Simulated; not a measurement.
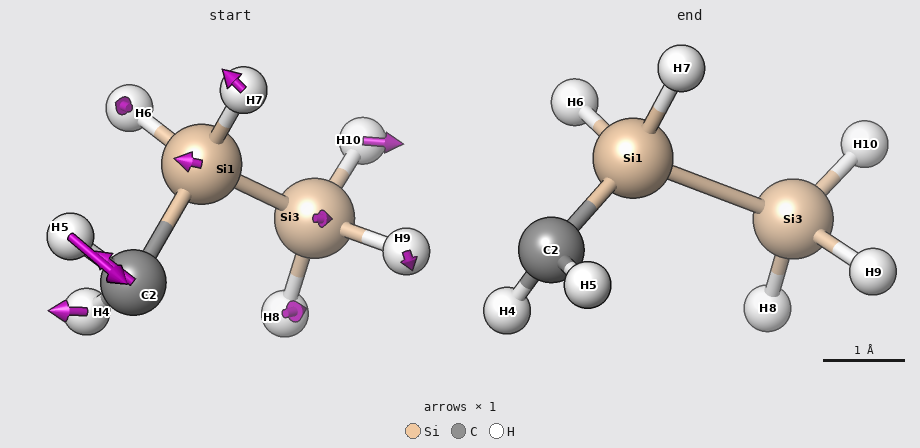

The structure of CH7Si2 (charge −1) before (left) and after (right) a relaxation, at one scale. The purple arrows give the displacements, at their true length.

Style: ball-and-stick. Shown at a tilt.

The calculation used RKS PBE-D4/def2-SVPD. Set-up: force threshold 0.03 eV/Å; at most 250 steps.

Summarise the run.

Answer. H5 moves most after the best rigid fit: 1.05 Å. Largest moves by element: H 1.05 Å, C 0.66 Å, Si 0.37 Å. Among the contacts that change: Si1–Si3 1.843 → 2.445 Å, Si1–C2 1.984 → 1.794 Å, Si1–H6 1.420 → 1.526 Å, C2–H4 1.060 → 1.109 Å. Among the angles between lasting bonds that change: Si1–C2–H4 96.1° → 116.5°, Si1–C2–H5 96.6° → 116.5°, H4–C2–H5 94.3° → 111.8°. After 18 accepted moves (23 points after the start) the energy has fallen by 82.8 kcal/mol. Largest force component: 9.6 eV/Å at the start, 0.0054 eV/Å at the end. The line search rejected the trial steps at points 3, 7, 9, 15, 20 of the run, counted from 0. The forces were under the threshold at step 10 (counted from 0), but the run went on from there. Cost: 50 s on 2 threads of Arm Neoverse V2, on a shared host.
